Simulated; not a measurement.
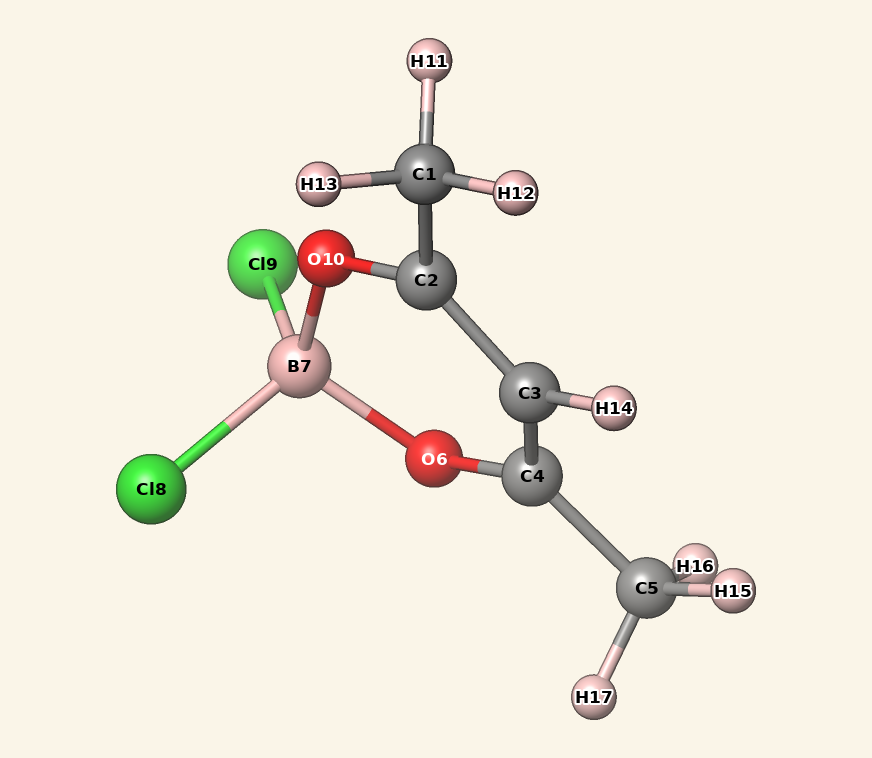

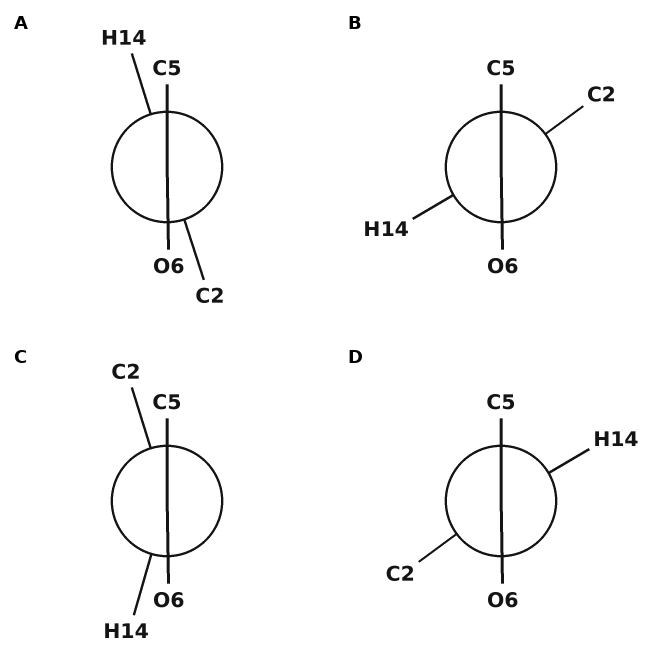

Atoms fade into the background with distance from the viewer. Bonds that would overlap in a projection are set slightly apart. The computed structure is the end point of a PBE-D4/def2-SVP optimisation. No frequency run is at hand to confirm it as a minimum.

Which Newman projection shows the view along C4–C3, with C4 in front?

A. The torsion angle O6–C4–C3–C2 is −6°, synperiplanar (eclipsed).

Run time: the run behind this (17 atoms in its input) took 59 s of wall time on one NVIDIA H100 GPU, with 5 threads of AMD EPYC 7R13. The host and GPU were shared, so the time is rough. The program was a development build.
